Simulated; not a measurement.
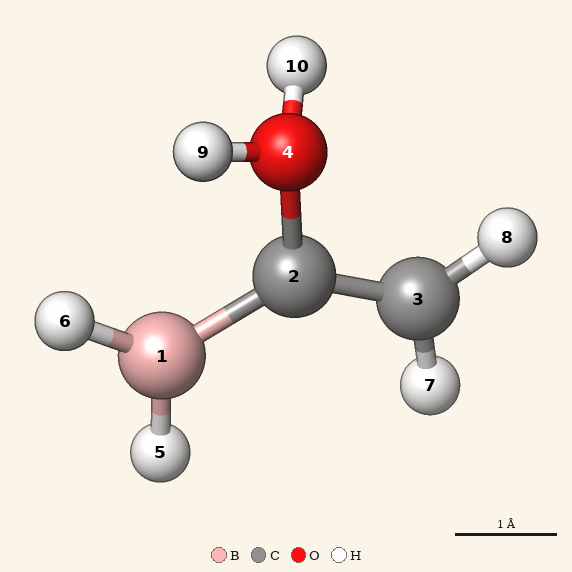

Orthographic view with a scale bar. Charge +1, singlet. The geometry was computed by an optimisation with PBE-D4/def2-SVP. No frequency run is at hand to confirm it as a minimum.

Give an XYZ file in the frame of the picture: x to the right, y up, z towards the viewer, origin at the mean of the atomic positions.

```xyz
10
C2H6BO
B   -1.20  -0.86  -0.15
C    0.12  -0.06  -0.05
C    1.35  -0.29  -0.54
O    0.06   1.17   0.88
H   -1.21  -1.82  -0.88
H   -2.17  -0.51   0.49
H    1.47  -1.15  -1.22
H    2.24   0.32  -0.31
H   -0.79   1.17   1.39
H    0.14   2.03   0.40
```

The run behind this (10 atoms in its input) took 19 s of wall time on 2 threads of AMD EPYC 7B13. The host was shared, so the time is rough. The program was a development build.
